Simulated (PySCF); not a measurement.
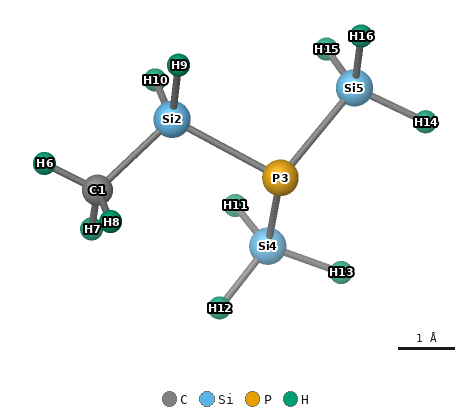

*The structure (ball-and-stick view, seen at a tilt; atoms are numbered from 1 in the order of the input).*

**Run report: CH11PSi3, NMR shielding calculation**

CH11PSi3, SMILES C[SiH2]P([SiH3])[SiH3], computed with GIAO PBE0/cc-pVDZ NMR shielding, non-relativistic, gas phase (PySCF 2.14.0).

The geometry comes from this level: GFN2-xTB. It belongs to a series of runs on one base structure; here: PBE0/cc-pVDZ; guess vsap. Figures and captions count atoms from 1; the log counts them from 0 in places.

## Input
```
{"job": {"kind": "nmr", "xc": "PBE0", "basis": "cc-pVDZ", "pop": false, "scf": {"guess": "vsap"}}, "charge": 0, "multiplicity": 1}
C     -2.540343    -0.745673     0.398005
Si    -1.289227     0.605127    -0.057938
P      0.554002     0.295793     1.163397
Si     1.337947    -1.618089     0.348504
Si     1.927684     1.792632     0.266316
H     -3.490734    -0.578406    -0.099015
H     -2.180379    -1.730096     0.111006
H     -2.719802    -0.760159     1.469464
H     -1.788300     1.940818     0.282403
H     -1.010487     0.563642    -1.502412
H      1.307520    -1.674240    -1.116539
H      0.494442    -2.684542     0.886219
H      2.715872    -1.759874     0.812303
H      3.251154     1.547788     0.835231
H      2.000180     1.707217    -1.194813
H      1.422872     3.107007     0.653940
```

The first line tells a small driver script what to run in PySCF; the rest is the geometry in Å.

Run as:
```bash
OMP_NUM_THREADS=1 python <driver script> task.json out
```

## What the program printed
```
final grid: 118008 points
cycle   1  E = -1252.7868283862  dE =  1.288e-01  |g| = 1.827e+00  |ddm| = 9.709e+00
cycle   2  E = -1252.0891464242  dE =  6.977e-01  |g| = 2.483e+00  |ddm| = 9.148e+00
cycle   3  E = -1253.9956662288  dE = -1.907e+00  |g| = 2.017e-01  |ddm| = 5.484e+00
cycle   4  E = -1254.0026466326  dE = -6.980e-03  |g| = 1.525e-01  |ddm| = 9.570e-01
cycle   5  E = -1254.0120703267  dE = -9.424e-03  |g| = 1.404e-02  |ddm| = 3.806e-01
cycle   6  E = -1254.0121432473  dE = -7.292e-05  |g| = 3.939e-03  |ddm| = 4.888e-02
cycle   7  E = -1254.0121487594  dE = -5.512e-06  |g| = 1.406e-03  |ddm| = 1.222e-02
cycle   8  E = -1254.0121494486  dE = -6.892e-07  |g| = 3.695e-04  |ddm| = 3.768e-03
cycle   9  E = -1254.0121494992  dE = -5.063e-08  |g| = 4.481e-05  |ddm| = 1.051e-03
cycle  10  E = -1254.0121495000  dE = -7.847e-10  |g| = 1.383e-05  |ddm| = 1.580e-04
converged SCF energy = -1254.0121495000

GIAO shielding tensors (ppm)
atom      isotropic    diamagn.    paramagn.     s11        s22        s33       span
  0 C      203.235     245.156     -41.922    196.354    204.768    208.583     12.229
  1 Si     454.488     884.729    -430.241    419.869    449.621    493.974     74.105
  2 P      717.506     972.146    -254.640    668.992    727.258    756.268     87.276
  3 Si     487.176     883.423    -396.247    451.493    488.562    521.473     69.981
  4 Si     487.940     882.735    -394.795    455.985    485.156    522.680     66.694
  5 H       31.376      28.236       3.140     26.519     27.706     39.902     13.383
  6 H       31.352      31.269       0.083     26.091     30.814     37.151     11.060
  7 H       31.472      29.632       1.839     26.788     29.489     38.138     11.349
  8 H       27.257      31.307      -4.050     23.014     25.630     33.127     10.112
  9 H       27.259      32.368      -5.108     23.306     25.915     32.558      9.252
 10 H       27.641      31.501      -3.859     24.089     25.314     33.522      9.433
 11 H       27.602      31.102      -3.500     23.482     25.704     33.620     10.138
 12 H       27.629      30.408      -2.778     23.695     25.143     34.049     10.354
 13 H       27.631      29.929      -2.298     23.679     25.108     34.107     10.428
 14 H       27.672      30.794      -3.122     23.823     25.551     33.641      9.818
 15 H       27.634      30.156      -2.523     23.691     25.150     34.060     10.368
```

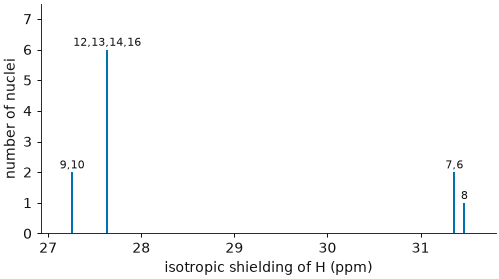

*Isotropic shieldings of the hydrogen nuclei in this fixed geometry, labelled by atom number; shielding grows to the right, so chemical shift grows to the left.*

The least shielded is H9 (27.3 ppm), the most shielded H8 (31.5 ppm).

## Key numbers

| quantity | value |
| --- | --- |
| outcome | converged |
| total energy | −1254.012149 hartree |
| HOMO | −6.88 eV |
| LUMO | 0.23 eV |
| dipole moment | 0.95 D |
| isotropic shielding, C | 203.2 ppm |
| isotropic shielding, Si | 454.5 to 487.9 ppm |
| isotropic shielding, P | 717.5 ppm |
| isotropic shielding, H | 27.3 to 31.5 ppm |
| hardware | 1 CPU thread, shared host |
| wall time | 35 s |
| peak memory | 0.67 GiB |

## Remarks

Settings noted for this run: PBE0/cc-pVDZ; guess vsap.

Hardware: one thread of Arm Neoverse N1. The machine was shared with other jobs.
